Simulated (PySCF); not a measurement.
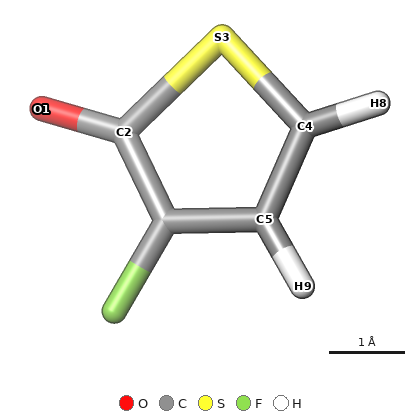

Figure 1. The input geometry (stick view, seen at a tilt; atoms are numbered from 1 in the order of the input). Bond lengths as drawn: C–C 1.35 to 1.40 Å, C–F 1.39 Å, C–H 1.07 to 1.08 Å, C–O 1.23 Å and C–S 1.74 to 1.86 Å.

**Run report: C4H2FOS (charge −1), NMR shielding calculation**

The run: NMR shielding calculation of C4H2FOS, charge −1, SMILES [O-]c1sccc1F. Method and program: GIAO LDA/pcSseg-1 NMR shielding, non-relativistic, gas phase (PySCF 2.14.0).

The geometry comes from this level: GFN2-xTB. It belongs to a series of runs on one base structure; here: LDA/pcSseg-1; aux def2-universal-jkfit. Figures and captions count atoms from 1; the log counts them from 0 in places.

Log
```
final grid: 90136 points
cycle   1  E = -722.7638463892  dE =  1.136e+00  |g| = 1.010e+00  |ddm| = 3.221e+00
cycle   2  E = -720.2617368645  dE =  2.502e+00  |g| = 3.051e+00  |ddm| = 6.723e+00
cycle   3  E = -722.8406203158  dE = -2.579e+00  |g| = 6.941e-01  |ddm| = 6.509e+00
cycle   4  E = -722.9353843846  dE = -9.476e-02  |g| = 3.710e-01  |ddm| = 1.173e+00
cycle   5  E = -722.9539814479  dE = -1.860e-02  |g| = 2.584e-01  |ddm| = 6.332e-01
cycle   6  E = -722.9713419456  dE = -1.736e-02  |g| = 6.103e-02  |ddm| = 3.519e-01
cycle   7  E = -722.9722870086  dE = -9.451e-04  |g| = 3.281e-02  |ddm| = 1.132e-01
cycle   8  E = -722.9725702349  dE = -2.832e-04  |g| = 7.255e-03  |ddm| = 4.336e-02
cycle   9  E = -722.9725774277  dE = -7.193e-06  |g| = 4.307e-03  |ddm| = 7.748e-03
cycle  10  E = -722.9725812049  dE = -3.777e-06  |g| = 1.384e-03  |ddm| = 4.569e-03
cycle  11  E = -722.9725817162  dE = -5.113e-07  |g| = 2.965e-04  |ddm| = 1.891e-03
cycle  12  E = -722.9725817303  dE = -1.408e-08  |g| = 1.414e-04  |ddm| = 4.023e-04
cycle  13  E = -722.9725817334  dE = -3.081e-09  |g| = 5.676e-05  |ddm| = 2.075e-04
cycle  14  E = -722.9725817342  dE = -8.095e-10  |g| = 5.783e-06  |ddm| = 6.514e-05
converged SCF energy = -722.9725817342

GIAO shielding tensors (ppm)
atom      isotropic    diamagn.    paramagn.     s11        s22        s33       span
  0 O       11.234     396.259    -385.025   -276.343      1.698    308.348    584.691
  1 C        8.275     249.576    -241.300    -51.777     25.683     50.919    102.695
  2 S      286.216    1056.338    -770.122     50.521    367.329    440.797    390.277
  3 C       98.378     257.770    -159.391     20.047    124.174    150.913    130.866
  4 C       63.977     253.516    -189.538    -16.985     64.580    144.337    161.322
  5 C       34.405     248.966    -214.562     -1.644     39.179     65.679     67.323
  6 F      377.076     473.468     -96.392    359.583    367.668    403.976     44.393
  7 H       27.292      31.544      -4.252     23.939     26.636     31.301      7.362
  8 H       25.215      30.840      -5.625     24.196     24.348     27.102      2.906
```

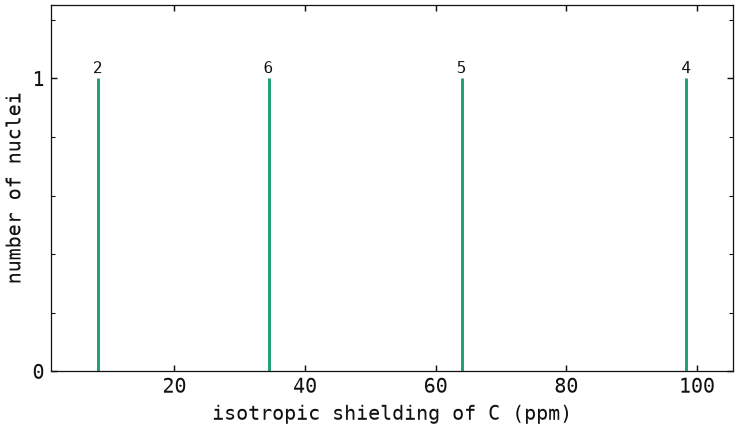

Figure 2. Isotropic shieldings of the carbon nuclei in this fixed geometry, labelled by atom number; shielding grows to the right, so chemical shift grows to the left. The least shielded is C2 (8.3 ppm), the most shielded C4 (98.4 ppm).

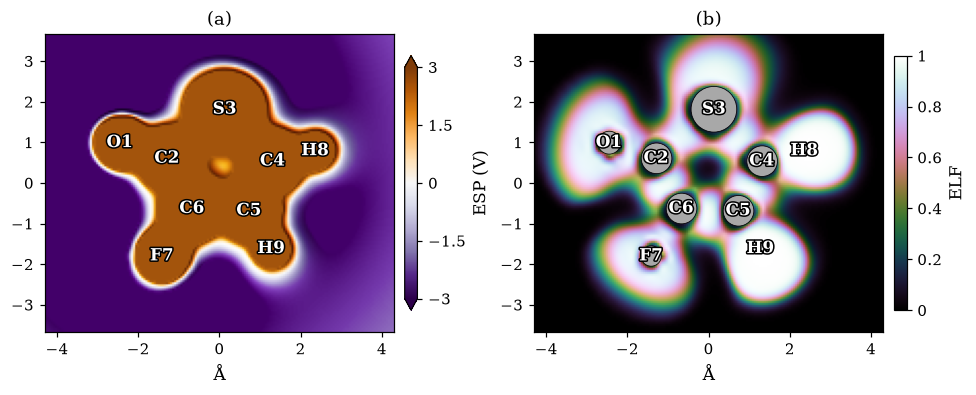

Figure 3. (a) electrostatic potential; (b) ELF on the molecular plane. Grey discs, where drawn, cover atomic cores. The section cuts through O, C, S, F and H sites. C–O (1.23 Å): the ELF peaks at about 0.85 between the atoms; a double or triple bond. C–C (1.35 Å): the ELF peaks at about 0.90 between the atoms (a double or triple bond). C–F (1.39 Å): the ELF peaks at about 0.85 between the atoms, which marks a shared but strongly polarised pair. C–H (1.07 Å): the ELF climbs to about 1 towards the hydrogen, as it does in any bond to H (a covalent bond by its length).

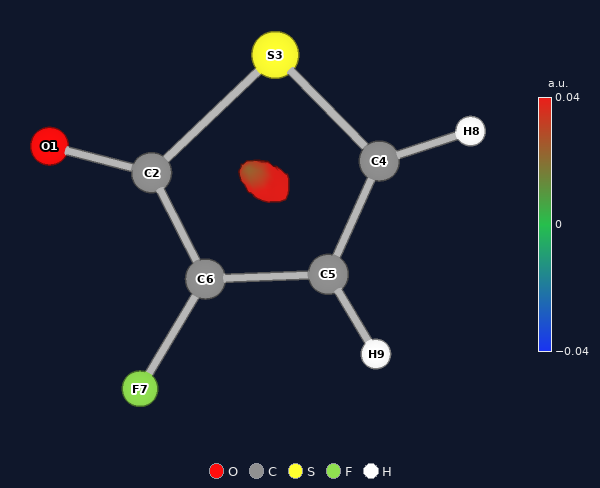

Figure 4. Non-covalent interaction (NCI) plot: the surface where the reduced density gradient is 0.5, for densities under 0.05 a.u., coloured by sign(λ₂)ρ; seen at an oblique angle.

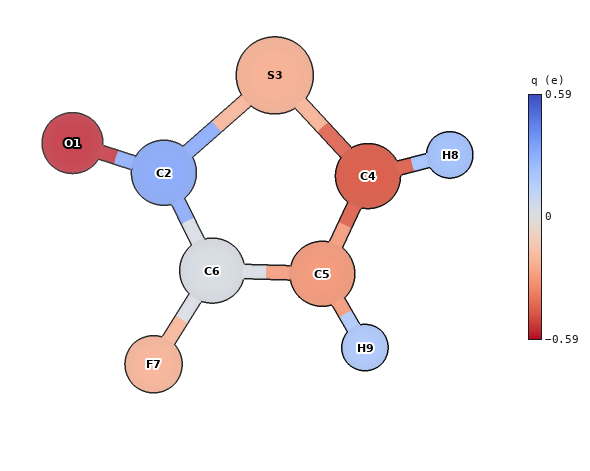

Figure 5. ESP-fitted charges, as the colour of each atom (ball-and-stick view, seen at a tilt; atoms are numbered from 1 in the order of the input). By element: O −0.56, C −0.45 to +0.34, S −0.23, F −0.22 and H +0.17 to +0.21 e.

The run was set up as follows.

Input file
```
{"job": {"kind": "nmr", "xc": "LDA", "basis": "pcSseg-1", "pop": true, "scf": {"aux": "def2-universal-jkfit"}}, "charge": -1, "multiplicity": 1}
O      2.485519     0.897275    -0.021432
C      1.307266     0.554329    -0.008936
S     -0.052466     1.772555    -0.360441
C     -1.290203     0.560385    -0.153866
C     -0.760064    -0.647453     0.149635
C      0.642504    -0.633480     0.223721
F      1.339899    -1.794763     0.525501
H     -2.319163     0.838676    -0.272684
H     -1.339730    -1.541531     0.320561
```

The first line tells a small driver script what to run in PySCF; the rest is the geometry in Å.

Launch command:
```bash
OMP_NUM_THREADS=1 python <driver script> task.json out
```

Results in brief

| quantity | value |
| --- | --- |
| outcome | converged |
| total energy | −722.972582 hartree |
| HOMO | 0.75 eV |
| LUMO | 4.09 eV |
| isotropic shielding, O | 11.2 ppm |
| isotropic shielding, C | 8.3 to 98.4 ppm |
| isotropic shielding, S | 286.2 ppm |
| isotropic shielding, F | 377.1 ppm |
| isotropic shielding, H | 25.2 to 27.3 ppm |
| hardware | 1 CPU thread, shared host |
| wall time | 14 s |
| peak memory | 0.58 GiB |

Settings noted for this run: LDA/pcSseg-1; aux def2-universal-jkfit. The highest filled orbital lies above zero: either the extra electron isn't bound at this level, or the self-interaction error of the functional lifts the level.

Hardware: one thread of Intel Xeon Platinum 8488C. The machine was shared with other jobs.
